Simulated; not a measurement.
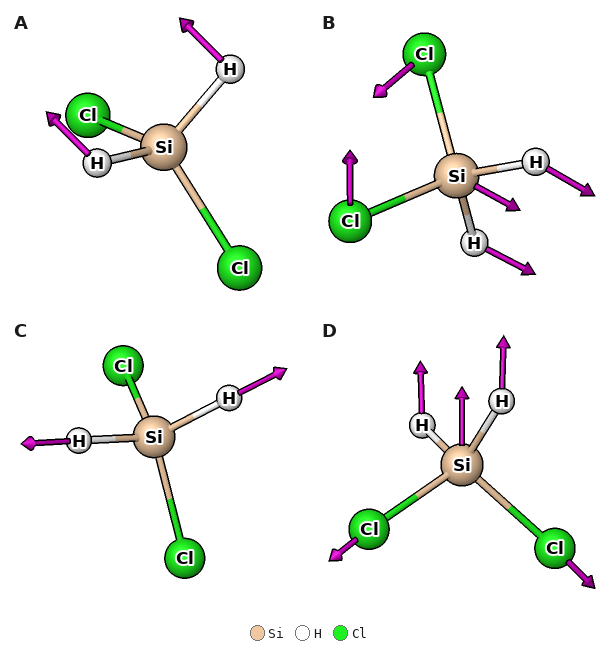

4 normal modes of one molecule or complex, as arrows. Harmonic vibrations computed with RKS PBE0-D4/def2-TZVP at a stationary point of the same level.

**Match the panels to the wavenumbers 185 cm⁻¹, 529 cm⁻¹, 870 cm⁻¹, 2269 cm⁻¹.**

A: 870 cm⁻¹, Cl–Si–H bending
B: 185 cm⁻¹, Cl–Si–Cl bending
C: 2269 cm⁻¹, in-phase stretching of 2 Si–H bonds
D: 529 cm⁻¹, in-phase stretching of 2 Cl–Si bonds

The PBE0-D4/def2-TZVP vibrational analysis behind this (5 atoms in its input) took 14 s on 4 threads (processor not recorded). The program was a development build.
